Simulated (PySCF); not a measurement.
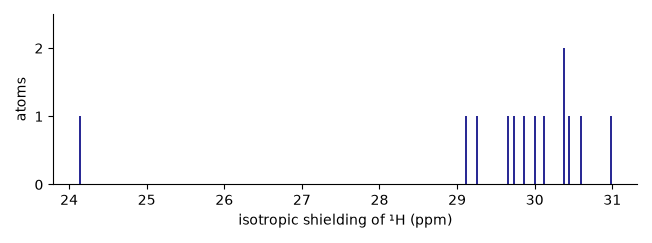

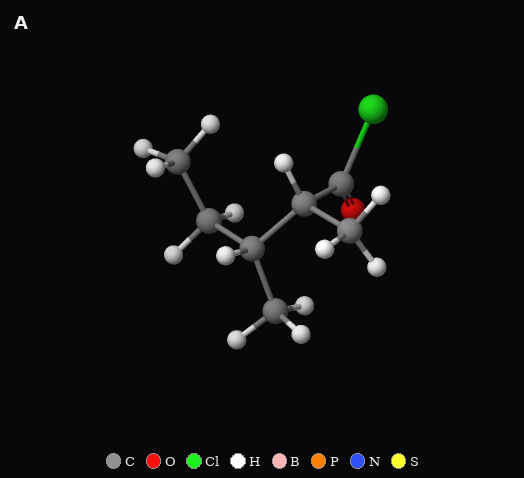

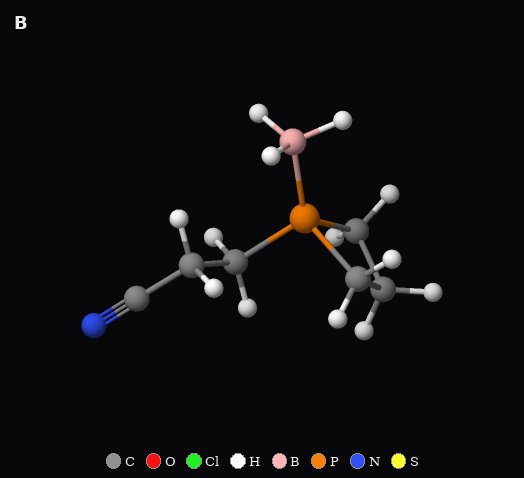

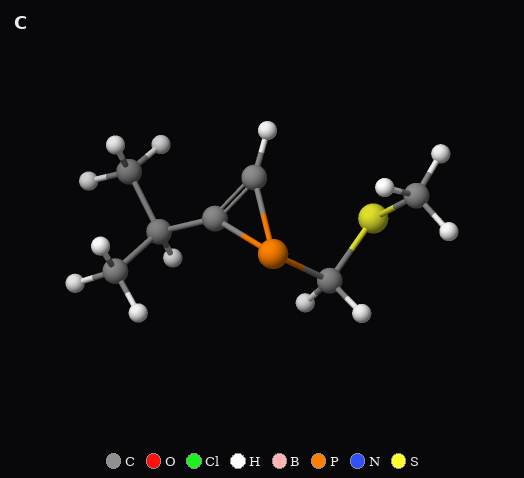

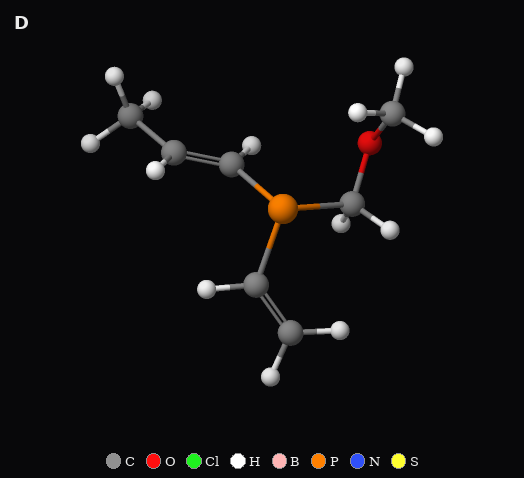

The sticks are computed shieldings of one of the molecules, for one fixed geometry (GFN2-xTB) with near-equal lines merged to their mean. Low shielding means a high chemical shift. Method: GIAO PBE0/pcSseg-1 NMR shielding, non-relativistic, gas phase (PySCF 2.14.0).

> Match the spectrum to a structure.

C, `CSCP1C=C1C(C)C`. Its 13 H atoms give lines at 24.14, 29.11, 29.25, 29.65, 29.74, 29.87, 30.00, 30.12, 30.38 (2 atoms), 30.45, 30.60, 30.98 ppm.

The geometry is semi-empirical. Around B, P such bond lengths and angles can be off by a tenth of an ångström or more and by several degrees, and values that hang on the shape move with them.

Run times: 4 timed runs behind this (PBE0/pcSseg-1 NMR shielding; inputs of 22 atoms) needed 2.1 to 3 min of wall time each, on one thread (processor not recorded).
